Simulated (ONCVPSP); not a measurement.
# An ONCV potential for iron, from input to tests

Aim: build the potential from the settings below, then test how well it stands in for the atom: other configurations, scattering, ghost states and the plane-wave cutoff that it needs.

Program: ONCVPSP 4.0.1. Reference atom: PBE, scalar-relativistic, spherical and spin-unpolarised. All values are calculated.

## (1) Starting point

The settings as typed:

| Property | Result |
| --- | --- |
| element | iron (Fe, Z = 26) |
| type | optimised norm-conserving Vanderbilt (ONCV) |
| frozen core | [Ne] |
| valence charge | 16 |
| reference configuration | 3s2 3p6 3d7 4s1 |
| partial waves | 3s+4s: rc 1.10 bohr, ncon 3, nbas 8, qcut 13.9 1/bohr, 3 projectors, debl 4 Ha; 3p: rc 1.00 bohr, ncon 4, nbas 9, qcut 11.6 1/bohr, 2 projectors, debl 2.1 Ha; 3d: rc 1.05 bohr, ncon 4, nbas 8, qcut 18 1/bohr, 3 projectors, debl 0.6 Ha; f scattering state at 0.04 Ha: rc 1.00 bohr, ncon 3, nbas 6, qcut 11.2 1/bohr, 2 projectors, debl 0.5 Ha |
| local potential | polynomial inside 0.80 bohr (lpopt 5, dvloc0 0 Ha) |
| core correction | polynomial model core, fcfact 0.75 |

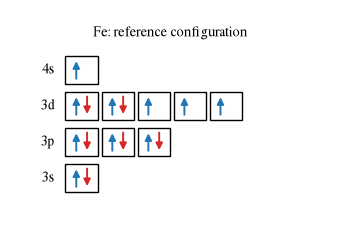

The outer shells as boxes. The arrows follow Hund's rule for the drawing; the calculation itself is spin-unpolarised.

The nodes and maxima of the atom's own shells, from an earlier all-electron run, set the scale for the radii.

All-electron outer shells of the reference configuration (PBE, scalar-relativistic, ld1.x):

| shell | level (eV) | outermost node (bohr) | outermost maximum (bohr) |
| --- | --- | --- | --- |
| 2p | -693.47 | – | 0.18 |
| 3s | -89.48 | 0.33 | 0.70 |
| 3p | -55.64 | 0.30 | 0.72 |
| 4s | -4.25 | 1.01 | 2.53 |
| 3d | -3.81 | – | 0.73 |
| 4p | -0.87 | 1.12 | 3.78 |

## (2) Generation

The input, Fe.dat:

```
# ATOM AND REFERENCE CONFIGURATION
# atsym  z   nc   nv     iexc    psfile
  Fe 26.00    3    4        4      upf
#
#   n    l    f
    1    0    2.00
    2    0    2.00
    2    1    6.00
    3    0    2.00
    3    1    6.00
    3    2    7.00
    4    0    1.00
#
# PSEUDOPOTENTIAL AND OPTIMIZATION
# lmax
    3
#
#   l,   rc,      ep,       ncon, nbas, qcut
    0    1.10    0.00    3    8   13.90
    1    1.00    0.00    4    9   11.60
    2    1.05    0.00    4    8   18.00
    3    1.00    0.04    3    6   11.20
#
# LOCAL POTENTIAL
# lloc, lpopt,  rc(5),   dvloc0
    4    5    0.80    0.00
#
# VANDERBILT-KLEINMAN-BYLANDER PROJECTORs
# l, nproj, debl
    0    3    4.00
    1    2    2.10
    2    3    0.60
    3    2    0.50
#
# MODEL CORE CHARGE
# icmod, fcfact, rcfact
    1    0.75    0.00
#
# LOG DERIVATIVE ANALYSIS
# epsh1, epsh2, depsh
   -5.00    5.00    0.04
#
# OUTPUT GRID
# rlmax, drl
    6.00    0.01
#
# TEST CONFIGURATIONS
# ncnf
    4
# nvcnf
#   n    l    f
    4
    3    0    2.00
    3    1    6.00
    3    2    6.00
    4    0    2.00
#
    4
    3    0    2.00
    3    1    6.00
    3    2    6.00
    4    0    1.00
#
    4
    3    0    2.00
    3    1    6.00
    3    2    6.00
    4    0    0.00
#
    4
    3    0    2.00
    3    1    6.00
    3    2    4.00
    4    0    0.00
#
```

Run with:

```bash
oncvpsp.x < Fe.dat > Fe.out
```

The output, Fe.out (without the consistency checks and plot data):

```text
ONCVPSP  (Optimized Norm-Conservinng Vanderbilt PSeudopotential)
scalar-relativistic version 4.0.1

#   n    l    f        energy (Ha)
    1    0    2.00    -2.5704207E+02
    2    0    2.00    -2.9939192E+01
    2    1    6.00    -2.5484568E+01
    3    0    2.00    -3.2883528E+00
    3    1    6.00    -2.0449096E+00
    3    2    7.00    -1.4018353E-01
    4    0    1.00    -1.5638013E-01

Reference configufation results
  iterations    37
  all-electron total energy (Ha)   -1.27247886D+03

Begin loop to  construct optimized pseudo wave functions
and semi-local pseudopoentials for all angular momenta

   Wellstate for l =  0  n =  6
     eigenvalue =   3.8436
     asymptotic potential =   4.3436
     half-point radius =  3.0139

Calculating optimized projector #   1

 for l=   0

    Fraction of norm inside rc  0.839274
    Optimizing pswf for qcut=  13.91 a_B^-1,  ecut=  96.71 Ha
    Residual kinetic energy error=  1.90D-08 Ha

    Energy error per electron        Cutoff
         Ha          eV             Ha
         0.01000     0.27211       45.06
         0.00100     0.02721       57.80
         0.00010     0.00272       68.81
         0.00001     0.00027       77.69

Calculating optimized projector #   2

 for l=   0

    Fraction of norm inside rc  0.024668
    Optimizing pswf for qcut=  13.91 a_B^-1,  ecut=  96.71 Ha
    Residual kinetic energy error=  1.63D-09 Ha

    Energy error per electron        Cutoff
         Ha          eV             Ha
         0.01000     0.27211       28.23
         0.00100     0.02721       44.87
         0.00010     0.00272       58.13
         0.00001     0.00027       69.45

Calculating optimized projector #   3

 for l=   0

    Fraction of norm inside rc  0.036966
    Optimizing pswf for qcut=  13.91 a_B^-1,  ecut=  96.71 Ha
    Residual kinetic energy error=  9.28D-09 Ha

    Energy error per electron        Cutoff
         Ha          eV             Ha
         0.01000     0.27211       37.09
         0.00100     0.02721       52.40
         0.00010     0.00272       65.10
         0.00001     0.00027       75.44

   Wellstate for l =  1  n =  4
     eigenvalue =   0.0551
     asymptotic potential =   0.5551
     half-point radius =  6.5261

Calculating optimized projector #   1

 for l=   1

    Fraction of norm inside rc  0.702311
    Optimizing pswf for qcut=  11.59 a_B^-1,  ecut=  67.20 Ha
    Residual kinetic energy error=  8.37D-06 Ha

    Energy error per electron        Cutoff
         Ha          eV             Ha
         0.01000     0.27211       24.80
         0.00100     0.02721       31.05
         0.00010     0.00272       51.75
         0.00001     0.00027       65.81

Calculating optimized projector #   2

 for l=   1

    Fraction of norm inside rc  0.023358
    Optimizing pswf for qcut=  11.59 a_B^-1,  ecut=  67.20 Ha
    Residual kinetic energy error=  7.83D-07 Ha

    Energy error per electron        Cutoff
         Ha          eV             Ha
         0.01000     0.27211       16.30
         0.00100     0.02721       24.19
         0.00010     0.00272       30.74
         0.00001     0.00027       52.16

   Wellstate for l =  2  n =  4
     eigenvalue =   0.4598
     asymptotic potential =   0.9598
     half-point radius =  5.1751

   Wellstate for l =  2  n =  5
     eigenvalue =   1.0598
     asymptotic potential =   1.5598
     half-point radius =  5.3816

Calculating optimized projector #   1

 for l=   2

    Fraction of norm inside rc  0.502524
    Optimizing pswf for qcut=  18.01 a_B^-1,  ecut= 162.15 Ha
    Residual kinetic energy error=  8.55D-06 Ha

    Energy error per electron        Cutoff
         Ha          eV             Ha
         0.01000     0.27211       82.82
         0.00100     0.02721      103.98
         0.00010     0.00272      121.85
         0.00001     0.00027      147.29

Calculating optimized projector #   2

 for l=   2

    Fraction of norm inside rc  0.075520
    Optimizing pswf for qcut=  18.01 a_B^-1,  ecut= 162.15 Ha
    Residual kinetic energy error=  3.33D-09 Ha

    Energy error per electron        Cutoff
         Ha          eV             Ha
         0.01000     0.27211       65.70
         0.00100     0.02721       89.77
         0.00010     0.00272      109.41
         0.00001     0.00027      125.79

Calculating optimized projector #   3

 for l=   2

    Fraction of norm inside rc  0.054833
    Optimizing pswf for qcut=  18.01 a_B^-1,  ecut= 162.15 Ha
    Residual kinetic energy error=  4.00D-09 Ha

    Energy error per electron        Cutoff
         Ha          eV             Ha
         0.01000     0.27211       65.28
         0.00100     0.02721       89.65
         0.00010     0.00272      109.42
         0.00001     0.00027      125.84

   Wellstate for l =  3  n =  4
     eigenvalue =   0.0400
     asymptotic potential =   0.5400
     half-point radius = 62.9026

   Wellstate for l =  3  n =  5
     eigenvalue =   0.5400
     asymptotic potential =   1.0400
     half-point radius = 10.4850

Calculating optimized projector #   1

 for l=   3

    Fraction of norm inside rc  0.000000
    Optimizing pswf for qcut=  11.22 a_B^-1,  ecut=  62.92 Ha
    Residual kinetic energy error=  1.98D-06 Ha

    Energy error per electron        Cutoff
         Ha          eV             Ha
         0.01000     0.27211        0.00
         0.00100     0.02721        0.05
         0.00010     0.00272        0.17
         0.00001     0.00027        0.41

Calculating optimized projector #   2

 for l=   3

    Fraction of norm inside rc  0.000089
    Optimizing pswf for qcut=  11.22 a_B^-1,  ecut=  62.92 Ha
    Residual kinetic energy error=  7.31D-08 Ha

    Energy error per electron        Cutoff
         Ha          eV             Ha
         0.01000     0.27211        1.32
         0.00100     0.02721        3.32
         0.00010     0.00272       10.96
         0.00001     0.00027       25.40

Construct Vanderbilt / Kleinmman-Bylander projectors

B matrix Hermiticity error, ll=   0
   1   2    2.7528E-04
   1   3    7.9464E-04
   2   3   -1.1384E-04

  Orthonormal projector coefficients  3.0970E+01  4.1381E+00  2.8634E-01

B matrix Hermiticity error, ll=   1
   1   2    1.5921E-04

  Orthonormal projector coefficients  8.9257E+00  1.4455E+00

B matrix Hermiticity error, ll=   2
   1   2    4.9158E-05
   1   3   -9.0113E-05
   2   3    1.9038E-05

  Orthonormal projector coefficients -4.4830E+01 -1.1037E+01 -1.5798E+00

B matrix Hermiticity error, ll=   3
   1   2    7.0807E-11

  Orthonormal projector coefficients -5.1988E+01 -9.4849E-01

Model core correction analysis
  based on d2Exc/dn_idn_j

d2excae - all-electron derivatives

   -4.022823D-02   -3.611054D-02   -2.190049D-02   -1.168644D-03
   -3.637714D-02   -3.352967D-02   -2.043885D-02   -1.011638D-03
   -2.260484D-02   -2.096101D-02   -1.439040D-02   -6.010699D-04
   -1.249257D-03   -1.096874D-03   -6.683888D-04   -5.587461D-05

d2excps - pseudofunction derivatives with no core correction

   -4.070885D-02   -3.722549D-02   -2.464976D-02   -1.215119D-03
   -3.749204D-02   -3.451150D-02   -2.293387D-02   -1.086923D-03
   -2.535411D-02   -2.345609D-02   -1.588434D-02   -7.439727D-04
   -1.295744D-03   -1.172180D-03   -8.113212D-04   -5.891983D-05

rms 2nd derivative error    1.447778E-03

Polynomial model core charge

d2excps - pseudofunction derivatives with core correction

   -3.998547D-02   -3.621495D-02   -2.372882D-02   -1.149721D-03
   -3.648142D-02   -3.320002D-02   -2.184781D-02   -1.007500D-03
   -2.443288D-02   -2.236978D-02   -1.499907D-02   -6.799172D-04
   -1.230308D-03   -1.092714D-03   -7.472315D-04   -5.438644D-05

rms 2nd derivative error    8.376830E-04

Pseudoatom total energy -123.639630

Diagnostic tests using Vanderbilt-Kleinman-Bylander pseudopotentials
  1 or more projectors used as specified by nproj input data

   l    rcore       rmatch      e in        delta e   norm test  slope test

   0   1.1053437   1.1389043  -3.2883528  -0.0000084   1.0001821   1.0001938
   0   1.1053437   1.1389043  -0.1563801   0.0000062   1.0000881   1.0000710
   0   1.1053437   1.1389043   3.8436199   0.0002377   1.0004859   1.0004859

   1   1.0044531   1.0349504  -2.0449096  -0.0000289   1.0001602   1.0002019
   1   1.0044531   1.0349504   0.0550904   0.0000131   1.0003528   1.0003528

   2   1.0536915   1.0856839  -0.1401835  -0.0000089   1.0000967   1.0000508
   2   1.0536915   1.0856839   0.4598165  -0.0000257   1.0002240   1.0002240
   2   1.0536915   1.0856839   1.0598165  -0.0000279   1.0002626   1.0002626

   3   1.0044531   1.0349504   0.0400000  -0.0002571   1.0005355   1.0005355
run_diag: lschvkbbe ERROR   2   4   3  60  5.40000004E-01  4.36000004E-01
   3   1.0044531   1.0349504   0.5400000  -0.1040000   0.2425705   0.2391418

 Testing for bound ghosts
   n   l    E NL Schr. Eq   E Basis Diag.   E Cutoff

   1   0       -3.288361       -3.288297    285.93
   2   0       -0.156374        0.218822    285.93

   2   1       -2.044939       -2.043536    391.50

   3   2       -0.140192       -0.105918    398.65

 Testing for highly-localized positive-energy ghosts
       l    <radius>/rc     E Basis Diag.   E Cutoff

       0        0.799726       34.459970    285.93  WARNING - GHOST(+)

       3        0.498553        0.951132    209.12  WARNING - GHOST(+)

Test configuration 0

   n   l     f        eae           eps        diff
   1   0  2.0000 -257.04207203
   2   0  2.0000  -29.93919209
   2   1  6.0000  -25.48456793
   3   0  2.0000   -3.28835283   -3.28836124   -8.41D-06
   3   1  6.0000   -2.04490964   -2.04493856   -2.89D-05
   3   2  7.0000   -0.14018353   -0.14019248   -8.95D-06
   4   0  1.0000   -0.15638013   -0.15637393    6.20D-06

    Total energies and differences
      AE_ref= -1.27247886D+03  AE_tst= -1.27247886D+03  dif=  0.00D+00
      PS_ref= -1.23639630D+02  PS_tst= -1.23639630D+02  dif= -6.82D-13
      PSP excitation error=  6.82D-13

Test configuration 1

   n   l     f        eae           eps        diff
   1   0  2.0000 -257.20572988
   2   0  2.0000  -30.12438750
   2   1  6.0000  -25.66770032
   3   0  2.0000   -3.45509099   -3.45542685   -3.36D-04
   3   1  6.0000   -2.20653441   -2.20703050   -4.96D-04
   3   2  6.0000   -0.27580115   -0.27570244    9.87D-05
   4   0  2.0000   -0.19448241   -0.19451200   -2.96D-05

    Total energies and differences
      AE_ref= -1.27247886D+03  AE_tst= -1.27244976D+03  dif=  2.91D-02
      PS_ref= -1.23639630D+02  PS_tst= -1.23610632D+02  dif=  2.90D-02
      PSP excitation error=  1.01D-04

Test configuration 2

   n   l     f        eae           eps        diff
   1   0  2.0000 -257.52143923
   2   0  2.0000  -30.43309633
   2   1  6.0000  -25.97699549
   3   0  2.0000   -3.76841372   -3.76867970   -2.66D-04
   3   1  6.0000   -2.52035344   -2.52072761   -3.74D-04
   3   2  6.0000   -0.58637748   -0.58633086    4.66D-05
   4   0  1.0000   -0.45307640   -0.45310733   -3.09D-05

    Total energies and differences
      AE_ref= -1.27247886D+03  AE_tst= -1.27212896D+03  dif=  3.50D-01
      PS_ref= -1.23639630D+02  PS_tst= -1.23289770D+02  dif=  3.50D-01
      PSP excitation error=  3.70D-05

Test configuration 3

   n   l     f        eae           eps        diff
   1   0  2.0000 -257.89188151
   2   0  2.0000  -30.79313517
   2   1  6.0000  -26.33789794
   3   0  2.0000   -4.13325749   -4.13342875   -1.71D-04
   3   1  6.0000   -2.88533696   -2.88554205   -2.05D-04
   3   2  6.0000   -0.94508788   -0.94511410   -2.62D-05

    Total energies and differences
      AE_ref= -1.27247886D+03  AE_tst= -1.27153351D+03  dif=  9.45D-01
      PS_ref= -1.23639630D+02  PS_tst= -1.22694243D+02  dif=  9.45D-01
      PSP excitation error= -3.94D-05

Test configuration 4

psatom: WARNING lschvkbb convergence error n,l,iter=   3   2   3
ea(ii),et,emin,emax -1.401925E-01 -1.542117E-01 -1.542117E-01 -1.542117E-01
run_config: WARNING for fully non-local PS atom, stg. 1
 WARNING no output for configuration 5
```

It took 5.3 s on 1 thread, shared host.

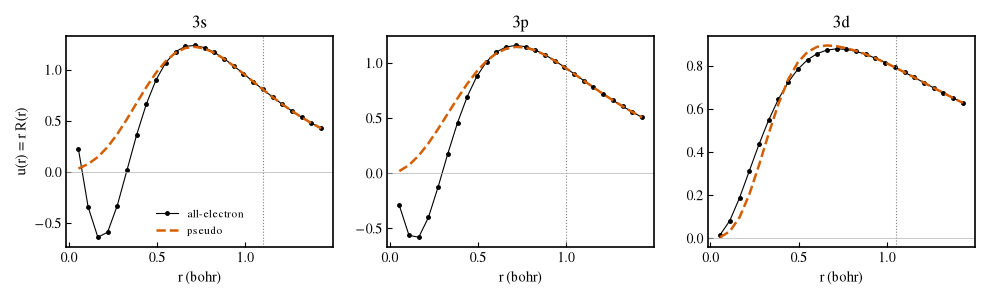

Bound waves of the atom and their pseudo partners (3s, 3p, 3d), with the matching radii dotted. The curves join 26 sampled radii, too few to resolve the innermost nodes.

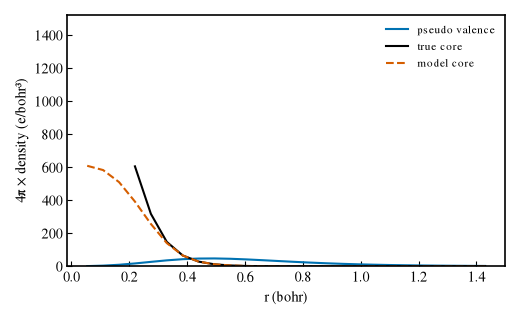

Valence density, true core and model core. The true core is left out near the nucleus, where the program caps it.

## (3) The configuration tests of the same run

1 test gave no usable energy difference (3s2 3p6 3d4 4s0).

The tests as a table, with energies relative to 3s2 3p6 3d7 4s1.

| valence configuration | charge | ΔE all-electron (eV) | error AE − PS (meV) |
| --- | --- | --- | --- |
| 3s2 3p6 3d6 4s2 | 0 | 0.792 | +2.7 |
| 3s2 3p6 3d6 4s1 | +1 | 9.521 | +1.0 |
| 3s2 3p6 3d6 4s0 | +2 | 25.724 | -1.1 |

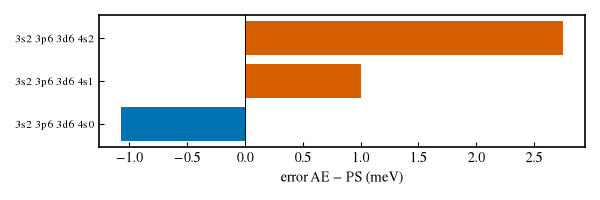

Error of the potential in each test configuration.

## (4) Does it scatter like the atom?

Taken from the files of the generation run. The phase is arctan(r·R′/R) of the radial function R, unwrapped, with energies in Ha. A pole is an energy at which the radial function vanishes at the test radius. The pseudo phase is shifted by a multiple of π to meet the all-electron one at the reference energy. Levels narrower than the energy grid can be missing from the poles. The last column is the largest difference on the grid between −0.5 and +0.5 Ha.

```tsv
channel	radius (bohr)	reference (Ha)	poles AE	poles PS	window around the reference with phases within 0.05 rad (Ha)	largest difference near zero (rad)
s	1.12	-0.16	-1.41	-1.41	the whole range	0.000
p	1.02	-2.04	1.10	1.10	the whole range	0.000
d	1.07	-0.14	2.19	2.19	the whole range	0.000
f	1.02	0.04	none	none	the whole range	0.000
```

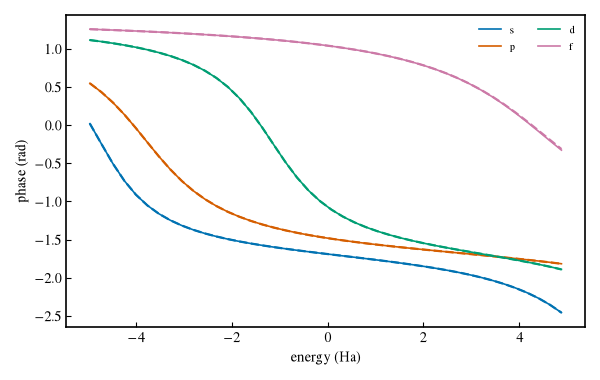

All-electron (solid) and pseudo (dashed) phases against energy.

## (5) Plane-wave cutoff and ghosts

Read off the output, the cutoffs (Ha) at which the residual kinetic energy of the hardest occupied pseudo-wave falls to 1 and 0.1 mHa per electron: 104 Ha and 122 Ha.

The program's own ghost test: no bound ghost flagged; GHOST(+) flagged for s at 937.7 eV, f at 25.9 eV.

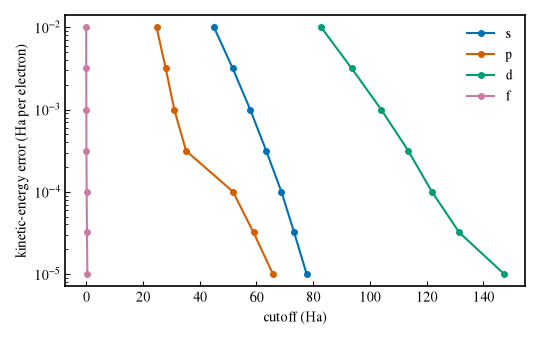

Convergence profile of the first projector's wave in each channel.

## (6) Outcome

| quantity | value |
| --- | --- |
| cutoffs for 1 and 0.1 mHa per electron, occupied waves | 104 Ha and 122 Ha |
| bound ghosts | none found |
| GHOST(+) flags | s at 938 eV, f at 26 eV |
| largest test error (AE − PS) | +2.7 meV, for 3s2 3p6 3d6 4s2 (1 test unsolved) |
| largest phase difference near zero energy, channels read | 0.000 rad |
| rms error of d²Exc/dn², without and with the model core | 1.45 and 0.84 mHa |

What this shows: By total energies transferability is very good where solved: the largest error is 2.7 meV on 0.8 eV, for 3s2 3p6 3d6 4s2. Of the tests 1 gave no usable energy difference, which is a warning in itself. It counts as very hard, with 104 Ha needed at the looser tolerance. At the looser tolerance the 3d wave is the slowest; 3s needs 58 Ha. The program's ghost test flags no bound state. Near zero energy the phases of the channels with partial waves agree within 0.001 rad. The program also flags highly localised states, GHOST(+) (s, f). All of this concerns the isolated atom, not yet a solid.
